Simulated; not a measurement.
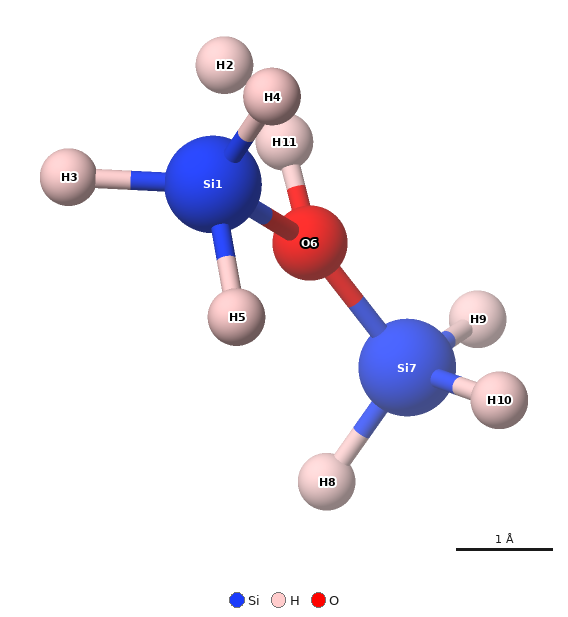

*The input geometry (ball-and-stick view, seen at a tilt; atoms are numbered from 1 in the order of the input).*

Bond lengths as drawn: H–O 1.12 Å, H–Si 1.50 to 1.53 Å and O–Si 1.72 to 1.93 Å.

# Molecular dynamics of Si$_{2}$H$_{8}$O (part 1 of 4)

The run: molecular dynamics of Si$_{2}$H$_{8}$O. Method and program: RKS PBE/def2-SVP.

It belongs to a series of runs on one base structure; here: dynamics from the highest image of the converged band. Figures and captions count atoms from 1; the log counts them from 0 in places.

Input
```yaml
crystal:
  periodic: [false, false, false]
  atoms:
    - { symbol: Si, position_ang: [-0.01898, 0.104564, -0.078513] }
    - { symbol: H, position_ang: [-0.238747, 0.631903, 1.555417] }
    - { symbol: H, position_ang: [1.247356, -0.61648, 0.305092] }
    - { symbol: H, position_ang: [0.2121, 1.528124, -0.517597] }
    - { symbol: H, position_ang: [-0.410415, -0.583435, -1.385349] }
    - { symbol: O, position_ang: [-1.733887, -0.465077, 0.605213] }
    - { symbol: Si, position_ang: [-3.229623, -1.14878, 0.088308] }
    - { symbol: H, position_ang: [-3.067332, -2.624404, -0.120442] }
    - { symbol: H, position_ang: [-4.208848, -0.879823, 1.190991] }
    - { symbol: H, position_ang: [-3.665409, -0.481636, -1.181152] }
    - { symbol: H, position_ang: [-1.279117, 0.102245, 1.45523] }
basis:
  gaussian: { orbitals: def2-SVP }
hamiltonian:
  xc: pbe
md:
  timestep: 0.5
  n_steps: 200
  ensemble: nve
  temperature: 100.0
  initial_velocities: maxwell_boltzmann
  seed: 11427
```

Launch command:
```bash
dft run input.yaml --threads 2 --pin off --max-ram 3072MiB --backend cpu --events-out ev --progress --plain --runs-dir out
```

What the program printed
```
Engine: dft, aarch64-unknown-linux-gnu
Functional definition: PBE
  parameter kappa = 0.804
  parameter beta = 0.06672455060314922
  exchange = pbe_x(kappa = kappa, mu = beta*pi^2/3)
  correlation = pbe_c(beta = beta)
999 factors; their error is unknown
mean field evaluation 1: about -17909.8057 eV, gradient 4.6e1 eV
mean field evaluation 2: about -17893.2800 eV, gradient 1.0e2 eV
mean field evaluation 4: about -17913.8313 eV, gradient 3.1e0 eV
mean field evaluation 8: about -17913.8714 eV, gradient 2.9e-2 eV
mean field evaluation 16: about -17913.7998 eV, gradient 1.8e-5 eV
mean field -17913.79983345 eV, -658.3200014695 hartree, gradient 1.8e-5 eV, S^2 0.000000; 0 other end points of the search recorded, 0 dependent functions left out
the calculation of the forces begins
reference -17913.79987331 eV, -658.3200029345 hartree; 22, 22 occupied and 68, 68 virtual orbitals, 999 factors
md step     0: t =     0.00 fs  T =   100.0 K  F+E_penalty+E_count = -17913.79983345 eV  E_kin = 0.116334 eV  conserved = -17913.68349945 eV  (25 SCF iters)
these checks for a lower state are left out or cut short: starts, cluster_reference, orbital_swaps, neighbouring_geometries, increment
999 factors; their error is unknown
mean field -17913.79817731 eV, -658.3199406077 hartree, gradient 1.1e-5 eV, S^2 0.000000; 0 other end points of the search recorded, 0 dependent functions left out
the calculation of the forces begins
reference -17913.79821716 eV, -658.3199420722 hartree; 22, 22 occupied and 68, 68 virtual orbitals, 999 factors
md step     1: t =     0.50 fs  T =    98.6 K  F+E_penalty+E_count = -17913.79817731 eV  E_kin = 0.114688 eV  conserved = -17913.68348941 eV  (29 SCF iters)
[... from here on the SCF iterations and repeated set-up lines of each step are left out, up to the last step ...]
md step     2: t =     1.00 fs  T =    94.6 K  F+E_penalty+E_count = -17913.79355311 eV  E_kin = 0.110098 eV  conserved = -17913.68345558 eV  (29 SCF iters)
md step     3: t =     1.50 fs  T =    88.6 K  F+E_penalty+E_count = -17913.78650093 eV  E_kin = 0.103097 eV  conserved = -17913.68340442 eV  (29 SCF iters)
md step     4: t =     2.00 fs  T =    81.2 K  F+E_penalty+E_count = -17913.77784077 eV  E_kin = 0.094498 eV  conserved = -17913.68334255 eV  (28 SCF iters)
md step     5: t =     2.50 fs  T =    73.3 K  F+E_penalty+E_count = -17913.76855499 eV  E_kin = 0.085275 eV  conserved = -17913.68327975 eV  (29 SCF iters)
md step     6: t =     3.00 fs  T =    65.7 K  F+E_penalty+E_count = -17913.75963802 eV  E_kin = 0.076412 eV  conserved = -17913.68322555 eV  (22 SCF iters)
md step     7: t =     3.50 fs  T =    59.1 K  F+E_penalty+E_count = -17913.75194746 eV  E_kin = 0.068760 eV  conserved = -17913.68318786 eV  (22 SCF iters)
md step     8: t =     4.00 fs  T =    54.1 K  F+E_penalty+E_count = -17913.74608124 eV  E_kin = 0.062910 eV  conserved = -17913.68317113 eV  (22 SCF iters)
md step     9: t =     4.50 fs  T =    50.8 K  F+E_penalty+E_count = -17913.74230594 eV  E_kin = 0.059130 eV  conserved = -17913.68317590 eV  (23 SCF iters)
md step    10: t =     5.00 fs  T =    49.3 K  F+E_penalty+E_count = -17913.74054807 eV  E_kin = 0.057349 eV  conserved = -17913.68319883 eV  (22 SCF iters)
md step    11: t =     5.50 fs  T =    49.2 K  F+E_penalty+E_count = -17913.74044686 eV  E_kin = 0.057213 eV  conserved = -17913.68323367 eV  (29 SCF iters)
md step    12: t =     6.00 fs  T =    50.0 K  F+E_penalty+E_count = -17913.74145323 eV  E_kin = 0.058181 eV  conserved = -17913.68327233 eV  (29 SCF iters)
md step    13: t =     6.50 fs  T =    51.3 K  F+E_penalty+E_count = -17913.74295349 eV  E_kin = 0.059646 eV  conserved = -17913.68330730 eV  (29 SCF iters)
md step    14: t =     7.00 fs  T =    52.5 K  F+E_penalty+E_count = -17913.74439043 eV  E_kin = 0.061059 eV  conserved = -17913.68333184 eV  (28 SCF iters)
md step    15: t =     7.50 fs  T =    53.3 K  F+E_penalty+E_count = -17913.74536734 eV  E_kin = 0.062025 eV  conserved = -17913.68334257 eV  (28 SCF iters)
md step    16: t =     8.00 fs  T =    53.6 K  F+E_penalty+E_count = -17913.74571568 eV  E_kin = 0.062378 eV  conserved = -17913.68333762 eV  (28 SCF iters)
md step    17: t =     8.50 fs  T =    53.5 K  F+E_penalty+E_count = -17913.74552612 eV  E_kin = 0.062210 eV  conserved = -17913.68331596 eV  (28 SCF iters)
md step    18: t =     9.00 fs  T =    53.2 K  F+E_penalty+E_count = -17913.74514599 eV  E_kin = 0.061864 eV  conserved = -17913.68328186 eV  (26 SCF iters)
md step    19: t =     9.50 fs  T =    53.2 K  F+E_penalty+E_count = -17913.74512957 eV  E_kin = 0.061890 eV  conserved = -17913.68323963 eV  (28 SCF iters)
md step    20: t =    10.00 fs  T =    54.1 K  F+E_penalty+E_count = -17913.74616271 eV  E_kin = 0.062967 eV  conserved = -17913.68319572 eV  (28 SCF iters)
md step    21: t =    10.50 fs  T =    56.6 K  F+E_penalty+E_count = -17913.74895882 eV  E_kin = 0.065801 eV  conserved = -17913.68315745 eV  (28 SCF iters)
md step    22: t =    11.00 fs  T =    61.0 K  F+E_penalty+E_count = -17913.75414186 eV  E_kin = 0.071010 eV  conserved = -17913.68313195 eV  (28 SCF iters)
md step    23: t =    11.50 fs  T =    67.9 K  F+E_penalty+E_count = -17913.76213295 eV  E_kin = 0.079008 eV  conserved = -17913.68312490 eV  (28 SCF iters)
md step    24: t =    12.00 fs  T =    77.3 K  F+E_penalty+E_count = -17913.77306048 eV  E_kin = 0.089921 eV  conserved = -17913.68313934 eV  (28 SCF iters)
md step    25: t =    12.50 fs  T =    89.0 K  F+E_penalty+E_count = -17913.78671229 eV  E_kin = 0.103537 eV  conserved = -17913.68317489 eV  (28 SCF iters)
md step    26: t =    13.00 fs  T =   102.6 K  F+E_penalty+E_count = -17913.80254209 eV  E_kin = 0.119315 eV  conserved = -17913.68322758 eV  (28 SCF iters)
md step    27: t =    13.50 fs  T =   117.3 K  F+E_penalty+E_count = -17913.81973241 eV  E_kin = 0.136442 eV  conserved = -17913.68329040 eV  (28 SCF iters)
md step    28: t =    14.00 fs  T =   132.3 K  F+E_penalty+E_count = -17913.83730523 eV  E_kin = 0.153951 eV  conserved = -17913.68335446 eV  (28 SCF iters)
md step    29: t =    14.50 fs  T =   146.9 K  F+E_penalty+E_count = -17913.85426191 eV  E_kin = 0.170852 eV  conserved = -17913.68341008 eV  (28 SCF iters)
md step    30: t =    15.00 fs  T =   160.1 K  F+E_penalty+E_count = -17913.86973193 eV  E_kin = 0.186282 eV  conserved = -17913.68344997 eV  (28 SCF iters)
md step    31: t =    15.50 fs  T =   171.6 K  F+E_penalty+E_count = -17913.88310039 eV  E_kin = 0.199632 eV  conserved = -17913.68346854 eV  (29 SCF iters)
md step    32: t =    16.00 fs  T =   181.1 K  F+E_penalty+E_count = -17913.89409769 eV  E_kin = 0.210635 eV  conserved = -17913.68346262 eV  (28 SCF iters)
md step    33: t =    16.50 fs  T =   188.6 K  F+E_penalty+E_count = -17913.90283671 eV  E_kin = 0.219401 eV  conserved = -17913.68343540 eV  (28 SCF iters)
md step    34: t =    17.00 fs  T =   194.6 K  F+E_penalty+E_count = -17913.90977653 eV  E_kin = 0.226385 eV  conserved = -17913.68339174 eV  (28 SCF iters)
md step    35: t =    17.50 fs  T =   199.7 K  F+E_penalty+E_count = -17913.91563190 eV  E_kin = 0.232291 eV  conserved = -17913.68334115 eV  (28 SCF iters)
md step    36: t =    18.00 fs  T =   204.5 K  F+E_penalty+E_count = -17913.92122897 eV  E_kin = 0.237935 eV  conserved = -17913.68329377 eV  (28 SCF iters)
md step    37: t =    18.50 fs  T =   209.8 K  F+E_penalty+E_count = -17913.92734449 eV  E_kin = 0.244085 eV  conserved = -17913.68325934 eV  (26 SCF iters)
md step    38: t =    19.00 fs  T =   216.0 K  F+E_penalty+E_count = -17913.93455677 eV  E_kin = 0.251313 eV  conserved = -17913.68324397 eV  (29 SCF iters)
md step    39: t =    19.50 fs  T =   223.4 K  F+E_penalty+E_count = -17913.94314492 eV  E_kin = 0.259895 eV  conserved = -17913.68324960 eV  (28 SCF iters)
md step    40: t =    20.00 fs  T =   231.9 K  F+E_penalty+E_count = -17913.95305502 eV  E_kin = 0.269781 eV  conserved = -17913.68327363 eV  (28 SCF iters)
md step    41: t =    20.50 fs  T =   241.2 K  F+E_penalty+E_count = -17913.96393878 eV  E_kin = 0.280629 eV  conserved = -17913.68330968 eV  (27 SCF iters)
md step    42: t =    21.00 fs  T =   250.9 K  F+E_penalty+E_count = -17913.97525096 eV  E_kin = 0.291902 eV  conserved = -17913.68334941 eV  (27 SCF iters)
md step    43: t =    21.50 fs  T =   260.5 K  F+E_penalty+E_count = -17913.98637786 eV  E_kin = 0.302993 eV  conserved = -17913.68338493 eV  (27 SCF iters)
md step    44: t =    22.00 fs  T =   269.4 K  F+E_penalty+E_count = -17913.99676228 eV  E_kin = 0.313352 eV  conserved = -17913.68340990 eV  (27 SCF iters)
md step    45: t =    22.50 fs  T =   277.3 K  F+E_penalty+E_count = -17914.00600128 eV  E_kin = 0.322578 eV  conserved = -17913.68342280 eV  (27 SCF iters)
md step    46: t =    23.00 fs  T =   284.1 K  F+E_penalty+E_count = -17914.01389155 eV  E_kin = 0.330469 eV  conserved = -17913.68342214 eV  (27 SCF iters)
md step    47: t =    23.50 fs  T =   289.7 K  F+E_penalty+E_count = -17914.02044054 eV  E_kin = 0.337030 eV  conserved = -17913.68341073 eV  (27 SCF iters)
md step    48: t =    24.00 fs  T =   294.4 K  F+E_penalty+E_count = -17914.02583754 eV  E_kin = 0.342448 eV  conserved = -17913.68338991 eV  (26 SCF iters)
md step    49: t =    24.50 fs  T =   298.3 K  F+E_penalty+E_count = -17914.03041975 eV  E_kin = 0.347057 eV  conserved = -17913.68336268 eV  (27 SCF iters)
md step    50: t =    25.00 fs  T =   302.0 K  F+E_penalty+E_count = -17914.03462995 eV  E_kin = 0.351299 eV  conserved = -17913.68333096 eV  (27 SCF iters)
md step    51: t =    25.50 fs  T =   305.7 K  F+E_penalty+E_count = -17914.03897899 eV  E_kin = 0.355681 eV  conserved = -17913.68329824 eV  (27 SCF iters)
md step    52: t =    26.00 fs  T =   310.1 K  F+E_penalty+E_count = -17914.04399701 eV  E_kin = 0.360729 eV  conserved = -17913.68326779 eV  (27 SCF iters)
md step    53: t =    26.50 fs  T =   315.4 K  F+E_penalty+E_count = -17914.05017440 eV  E_kin = 0.366931 eV  conserved = -17913.68324383 eV  (27 SCF iters)
md step    54: t =    27.00 fs  T =   322.1 K  F+E_penalty+E_count = -17914.05788999 eV  E_kin = 0.374659 eV  conserved = -17913.68323148 eV  (27 SCF iters)
md step    55: t =    27.50 fs  T =   330.2 K  F+E_penalty+E_count = -17914.06733625 eV  E_kin = 0.384102 eV  conserved = -17913.68323418 eV  (27 SCF iters)
md step    56: t =    28.00 fs  T =   339.7 K  F+E_penalty+E_count = -17914.07846571 eV  E_kin = 0.395213 eV  conserved = -17913.68325295 eV  (27 SCF iters)
md step    57: t =    28.50 fs  T =   350.4 K  F+E_penalty+E_count = -17914.09097692 eV  E_kin = 0.407692 eV  conserved = -17913.68328538 eV  (25 SCF iters)
md step    58: t =    29.00 fs  T =   361.9 K  F+E_penalty+E_count = -17914.10435401 eV  E_kin = 0.421028 eV  conserved = -17913.68332566 eV  (26 SCF iters)
md step    59: t =    29.50 fs  T =   373.6 K  F+E_penalty+E_count = -17914.11795901 eV  E_kin = 0.434594 eV  conserved = -17913.68336514 eV  (26 SCF iters)
md step    60: t =    30.00 fs  T =   384.9 K  F+E_penalty+E_count = -17914.13116338 eV  E_kin = 0.447768 eV  conserved = -17913.68339586 eV  (27 SCF iters)
md step    61: t =    30.50 fs  T =   395.5 K  F+E_penalty+E_count = -17914.14348359 eV  E_kin = 0.460073 eV  conserved = -17913.68341042 eV  (27 SCF iters)
md step    62: t =    31.00 fs  T =   405.1 K  F+E_penalty+E_count = -17914.15469384 eV  E_kin = 0.471288 eV  conserved = -17913.68340628 eV  (27 SCF iters)
md step    63: t =    31.50 fs  T =   413.9 K  F+E_penalty+E_count = -17914.16487443 eV  E_kin = 0.481491 eV  conserved = -17913.68338308 eV  (27 SCF iters)
md step    64: t =    32.00 fs  T =   422.1 K  F+E_penalty+E_count = -17914.17439338 eV  E_kin = 0.491045 eV  conserved = -17913.68334809 eV  (27 SCF iters)
md step    65: t =    32.50 fs  T =   430.2 K  F+E_penalty+E_count = -17914.18380608 eV  E_kin = 0.500496 eV  conserved = -17913.68330965 eV  (27 SCF iters)
md step    66: t =    33.00 fs  T =   438.8 K  F+E_penalty+E_count = -17914.19371802 eV  E_kin = 0.510440 eV  conserved = -17913.68327759 eV  (26 SCF iters)
md step    67: t =    33.50 fs  T =   448.2 K  F+E_penalty+E_count = -17914.20463874 eV  E_kin = 0.521380 eV  conserved = -17913.68325825 eV  (27 SCF iters)
md step    68: t =    34.00 fs  T =   458.7 K  F+E_penalty+E_count = -17914.21687749 eV  E_kin = 0.533623 eV  conserved = -17913.68325496 eV  (26 SCF iters)
md step    69: t =    34.50 fs  T =   470.4 K  F+E_penalty+E_count = -17914.23049774 eV  E_kin = 0.547232 eV  conserved = -17913.68326592 eV  (27 SCF iters)
md step    70: t =    35.00 fs  T =   483.1 K  F+E_penalty+E_count = -17914.24534037 eV  E_kin = 0.562054 eV  conserved = -17913.68328671 eV  (26 SCF iters)
md step    71: t =    35.50 fs  T =   496.7 K  F+E_penalty+E_count = -17914.26109093 eV  E_kin = 0.577780 eV  conserved = -17913.68331107 eV  (26 SCF iters)
md step    72: t =    36.00 fs  T =   510.6 K  F+E_penalty+E_count = -17914.27736791 eV  E_kin = 0.594033 eV  conserved = -17913.68333511 eV  (27 SCF iters)
md step    73: t =    36.50 fs  T =   524.7 K  F+E_penalty+E_count = -17914.29379538 eV  E_kin = 0.610440 eV  conserved = -17913.68335510 eV  (27 SCF iters)
md step    74: t =    37.00 fs  T =   538.7 K  F+E_penalty+E_count = -17914.31005489 eV  E_kin = 0.626685 eV  conserved = -17913.68336989 eV  (27 SCF iters)
md step    75: t =    37.50 fs  T =   552.3 K  F+E_penalty+E_count = -17914.32590652 eV  E_kin = 0.642527 eV  conserved = -17913.68337955 eV  (28 SCF iters)
md step    76: t =    38.00 fs  T =   565.4 K  F+E_penalty+E_count = -17914.34119183 eV  E_kin = 0.657807 eV  conserved = -17913.68338441 eV  (23 SCF iters)
md step    77: t =    38.50 fs  T =   578.0 K  F+E_penalty+E_count = -17914.35583114 eV  E_kin = 0.672448 eV  conserved = -17913.68338291 eV  (27 SCF iters)
md step    78: t =    39.00 fs  T =   590.1 K  F+E_penalty+E_count = -17914.36983332 eV  E_kin = 0.686458 eV  conserved = -17913.68337558 eV  (27 SCF iters)
md step    79: t =    39.50 fs  T =   601.7 K  F+E_penalty+E_count = -17914.38330654 eV  E_kin = 0.699946 eV  conserved = -17913.68336085 eV  (27 SCF iters)
md step    80: t =    40.00 fs  T =   613.0 K  F+E_penalty+E_count = -17914.39647739 eV  E_kin = 0.713139 eV  conserved = -17913.68333821 eV  (27 SCF iters)
md step    81: t =    40.50 fs  T =   624.4 K  F+E_penalty+E_count = -17914.40969493 eV  E_kin = 0.726385 eV  conserved = -17913.68330984 eV  (27 SCF iters)
md step    82: t =    41.00 fs  T =   636.2 K  F+E_penalty+E_count = -17914.42340220 eV  E_kin = 0.740123 eV  conserved = -17913.68327886 eV  (27 SCF iters)
md step    83: t =    41.50 fs  T =   648.8 K  F+E_penalty+E_count = -17914.43807739 eV  E_kin = 0.754826 eV  conserved = -17913.68325180 eV  (27 SCF iters)
md step    84: t =    42.00 fs  T =   662.7 K  F+E_penalty+E_count = -17914.45414256 eV  E_kin = 0.770908 eV  conserved = -17913.68323409 eV  (26 SCF iters)
md step    85: t =    42.50 fs  T =   677.9 K  F+E_penalty+E_count = -17914.47187387 eV  E_kin = 0.788644 eV  conserved = -17913.68323016 eV  (26 SCF iters)
md step    86: t =    43.00 fs  T =   694.6 K  F+E_penalty+E_count = -17914.49133361 eV  E_kin = 0.808092 eV  conserved = -17913.68324154 eV  (26 SCF iters)
md step    87: t =    43.50 fs  T =   712.7 K  F+E_penalty+E_count = -17914.51234781 eV  E_kin = 0.829081 eV  conserved = -17913.68326711 eV  (26 SCF iters)
md step    88: t =    44.00 fs  T =   731.7 K  F+E_penalty+E_count = -17914.53453109 eV  E_kin = 0.851229 eV  conserved = -17913.68330163 eV  (26 SCF iters)
md step    89: t =    44.50 fs  T =   751.3 K  F+E_penalty+E_count = -17914.55735712 eV  E_kin = 0.874017 eV  conserved = -17913.68333981 eV  (26 SCF iters)
md step    90: t =    45.00 fs  T =   770.9 K  F+E_penalty+E_count = -17914.58024635 eV  E_kin = 0.896871 eV  conserved = -17913.68337514 eV  (26 SCF iters)
md step    91: t =    45.50 fs  T =   790.2 K  F+E_penalty+E_count = -17914.60266222 eV  E_kin = 0.919258 eV  conserved = -17913.68340380 eV  (26 SCF iters)
md step    92: t =    46.00 fs  T =   808.7 K  F+E_penalty+E_count = -17914.62418643 eV  E_kin = 0.940766 eV  conserved = -17913.68342079 eV  (26 SCF iters)
md step    93: t =    46.50 fs  T =   826.2 K  F+E_penalty+E_count = -17914.64457843 eV  E_kin = 0.961153 eV  conserved = -17913.68342498 eV  (26 SCF iters)
md step    94: t =    47.00 fs  T =   842.7 K  F+E_penalty+E_count = -17914.66379677 eV  E_kin = 0.980379 eV  conserved = -17913.68341741 eV  (23 SCF iters)
md step    95: t =    47.50 fs  T =   858.4 K  F+E_penalty+E_count = -17914.68198802 eV  E_kin = 0.998588 eV  conserved = -17913.68339977 eV  (26 SCF iters)
md step    96: t =    48.00 fs  T =   873.4 K  F+E_penalty+E_count = -17914.69944910 eV  E_kin = 1.016073 eV  conserved = -17913.68337656 eV  (26 SCF iters)
md step    97: t =    48.50 fs  T =   888.1 K  F+E_penalty+E_count = -17914.71656139 eV  E_kin = 1.033208 eV  conserved = -17913.68335304 eV  (26 SCF iters)
md step    98: t =    49.00 fs  T =   902.9 K  F+E_penalty+E_count = -17914.73371114 eV  E_kin = 1.050377 eV  conserved = -17913.68333431 eV  (27 SCF iters)
md step    99: t =    49.50 fs  T =   917.9 K  F+E_penalty+E_count = -17914.75120605 eV  E_kin = 1.067881 eV  conserved = -17913.68332462 eV  (26 SCF iters)
md step   100: t =    50.00 fs  T =   933.4 K  F+E_penalty+E_count = -17914.76920297 eV  E_kin = 1.085875 eV  conserved = -17913.68332825 eV  (26 SCF iters)
md step   101: t =    50.50 fs  T =   949.3 K  F+E_penalty+E_count = -17914.78765554 eV  E_kin = 1.104310 eV  conserved = -17913.68334512 eV  (26 SCF iters)
md step   102: t =    51.00 fs  T =   965.3 K  F+E_penalty+E_count = -17914.80630834 eV  E_kin = 1.122935 eV  conserved = -17913.68337300 eV  (26 SCF iters)
md step   103: t =    51.50 fs  T =   981.1 K  F+E_penalty+E_count = -17914.82473406 eV  E_kin = 1.141328 eV  conserved = -17913.68340563 eV  (26 SCF iters)
md step   104: t =    52.00 fs  T =   996.3 K  F+E_penalty+E_count = -17914.84241758 eV  E_kin = 1.158980 eV  conserved = -17913.68343723 eV  (26 SCF iters)
md step   105: t =    52.50 fs  T =  1010.4 K  F+E_penalty+E_count = -17914.85885389 eV  E_kin = 1.175392 eV  conserved = -17913.68346225 eV  (26 SCF iters)
```

Run time: the PBE/def2-SVP dynamics run behind this (11 atoms in its input) took 3.5 min of wall time on 2 threads of Arm Neoverse V2, with a peak memory of 0.12 GiB. The host was shared with other jobs. The program was a development build.
